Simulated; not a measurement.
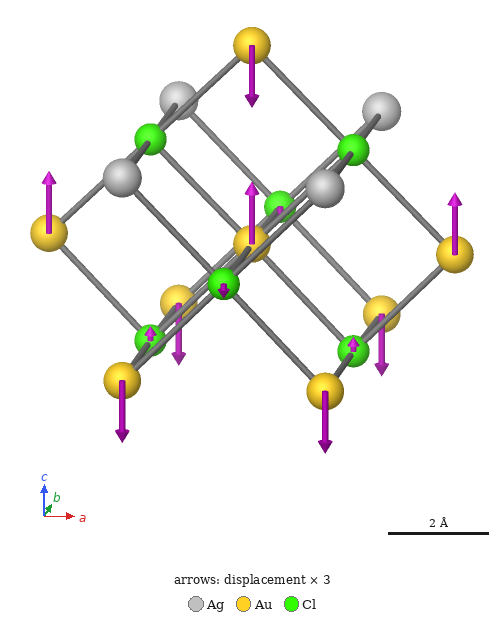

This is a relaxation of crystalline AgAu2Cl3 (built on the NaPr2Se3-71 type type). The starting structure is drawn; purple arrows show the displacements (the part carried along by the change of the cell is left out), magnified 3 times.

The picture is a ball-and-stick view of the atoms within 4.2 Å of the atom that moves most (axes of the conventional cell (2 times the calculation's cell)), seen slightly off an axis. Lengths and directions refer to the drawn axes.

All numbers below come from an electronic-structure code, DFT, PBEsol, plane waves, PAW.

The input:
```yaml
crystal:
  lattice:
    - [-2.0763151, 2.94016439, 6.29130258]
    - [2.0763151, -2.94016439, 6.29130258]
    - [2.0763151, 2.94016439, -6.29130258]
  atoms:
    - { symbol: Ag, position: [0.0, 0.0, 0.0] }
    - { symbol: Au, position: [0.66414426, 0.66414426, 0.0] }
    - { symbol: Au, position: [0.33585574, 0.33585574, 0.0] }
    - { symbol: Cl, position: [0.5, 0.0, 0.5] }
    - { symbol: Cl, position: [0.16675615, 0.66675615, 0.5] }
    - { symbol: Cl, position: [0.83324385, 0.33324385, 0.5] }
kpoints:
  mp_grid: { grid: [6, 6, 6] }
hamiltonian:
  xc: pbesol
scf:
  occupations: { method: fermi_dirac, width: 0.03 }
relax:
  f_tol: 0.01
  cell: {}
  max_steps: 120
```

Command:
```bash
dft run input.yaml --threads 2 --pin off --max-ram 29491MiB --backend cpu --events-out ev --progress --plain --runs-dir out
```

Question: What did the optimiser do to the structure, and how much energy did it gain?

Answer: The largest moves relative to the cell, 0.43 Å, are those of Au2 and Au3. Au3 goes along +c. Largest moves by element: Au 0.43 Å, Cl 0.10 Å. Ag stays in place. The drawn cell changes as follows: a 4.153 → 5.592 Å (+34.7 %), b 5.880 → 4.594 Å (−21.9 %), c 12.583 → 11.283 Å (−10.3 %); the volume changes by −5.7 %. Near-neighbour distances that change, for instance: Ag1–Cl4 2.940 → 2.297 Å, Au2–Cl6 2.973 → 3.583 Å, Au2–Cl5 2.940 → 2.365 Å, Ag1–Cl6 2.952 → 3.427 Å. Bond angles that change, for instance: Cl6–Au3–Cl6 178.7° → 152.5°, Au3–Cl6–Au3 178.7° → 152.5°. The space group stays Immm (No. 71). After 28 accepted moves (36 points after the start) the energy has fallen by 207 meV per atom. Largest force component: 0.056 eV/Å at the start, 0.00096 eV/Å at the end. Pressure: −8.14 GPa at the start and −0.01 GPa at the end. The line search rejected the trial steps at points 7, 15, 17, 20, 30 of the run. The SCF was repeated 3 times at an unchanged geometry on a basis and grid sized afresh for the cell, which shifted the energy by 2.8 meV per atom at most.

The PBEsol relaxation behind this (6 atoms in its input) needed 3.5 min (wall time) on 2 threads of AMD EPYC 7R13 (Zen 3), with a peak memory of 0.75 GiB. The host was shared, so the time is rough. The program was a development build.
